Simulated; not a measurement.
# Layer-resolved density of states of Ca/Ir(111)

The density of states of Ca/Ir(111), projected onto the atoms of each layer (PBE, 6 × 6 k-points in the plane). Symbols along the top name the layers, the dashed line is the Fermi level. The brightest or darkest 1 % of values share one colour.

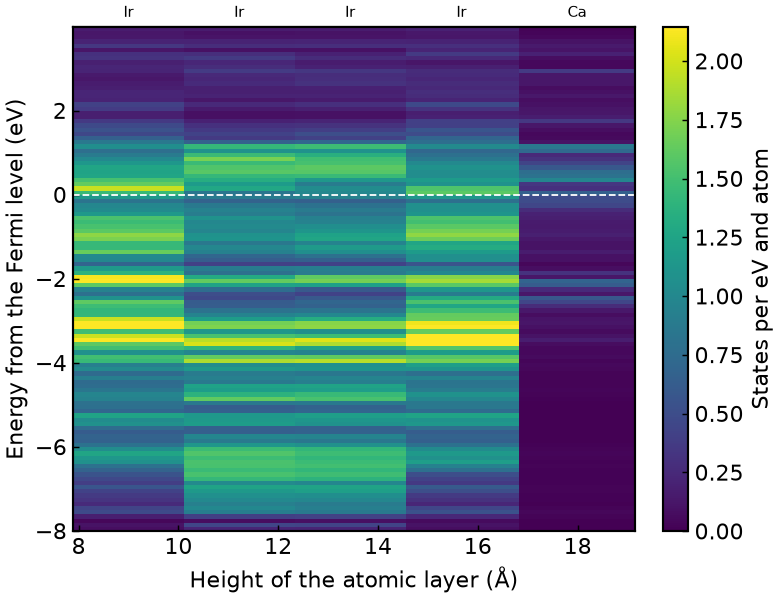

The filled Ca states in this window gather around −2.2 eV: 45 % of them lie within 0.75 eV of it. Within 1 eV of the Fermi level the Ir layer at 9.0 Å has the most states, 1.32 per eV and atom, and the Ca layer at 18.0 Å (one atom a cell, where full layers have four) the fewest, 0.41. There is one Ca atom to 25.5 Å² of surface. Ca sits on the upper face alone, in fcc hollows; whether it would rather sit elsewhere isn't told here. The lower face is bare. Spin–orbit coupling is left out.

Unless a measurement is named, the values are calculated.

Measured cost: 3.7 min on 4 threads of Arm Neoverse V1, shared host (relaxation of atoms and DOS, PBE, CaIr16, 17 atoms, k-mesh 6×6×1, cutoff 420 eV).
